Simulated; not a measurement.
```xyz
5
Lattice="4.9888 0.0000 0.0000 0.0000 4.9888 0.0000 0.0000 0.0000 4.9888" Properties=species:S:1:pos:R:3 pbc="T T T"
Zr    2.4944    2.4944    2.4944
Nb    0.0000    0.0000    0.0000
Se    2.4944    0.0000    0.0000
Se    0.0000    0.0000    2.4944
Se    0.0000    2.4944    0.0000
```

Space group Pm-3m; a structure generated by program, which may or may not match a known phase; spin-polarised.

Level of theory: DFT PBE, scalar-relativistic, plane waves, PAW.

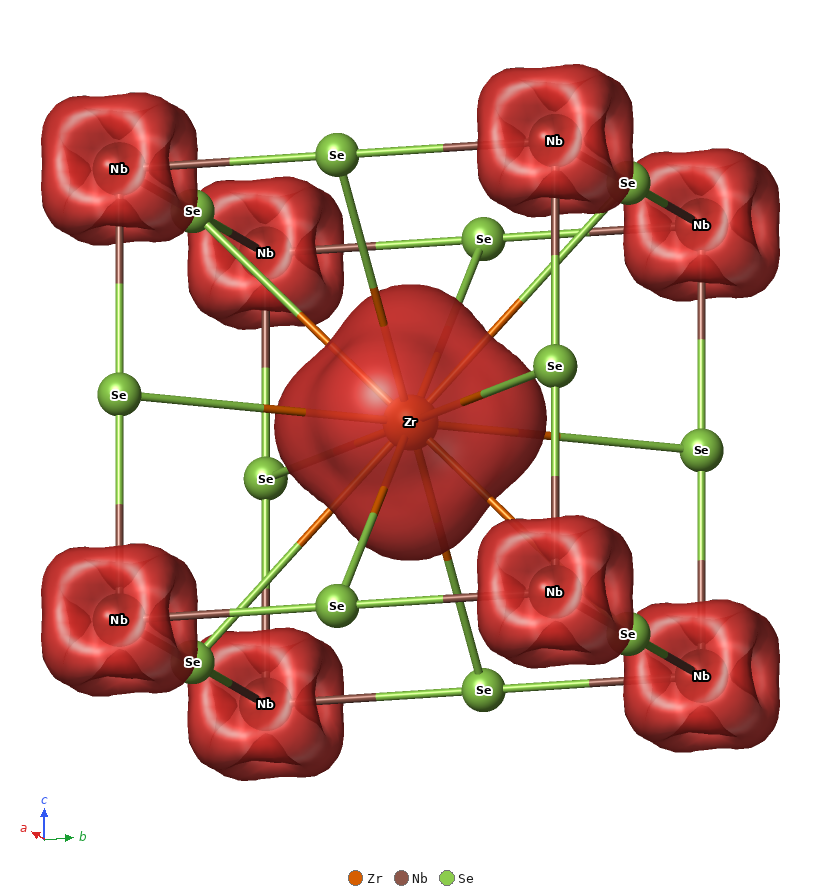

ZrNbSe$_{3}$. Isosurface of the spin density at +0.05 e/Å³ (red), seen at an oblique angle. Sticks mark near contacts.

The density is the valence pseudo-density of a PAW calculation; it isn't the true density close to the nuclei.

Describe the spin distribution.

The largest spin moments sit on Zr: +1.5 μB in one cell of 5 atoms, with smaller moments on other sites: Nb (up to +0.27 μB) and Se (up to −0.06 μB): parallel main moments (a ferromagnetic arrangement) in this solution. The cell of the calculation (5 atoms) carries 2.1 μB of net spin moment.

A run of the PBE cell relaxation behind this (5 atoms in its input) needed 62 s of wall time on one thread of Intel Xeon 6975P-C (Granite Rapids), with a peak memory of 0.67 GiB. The host was shared, and the program was a development build.
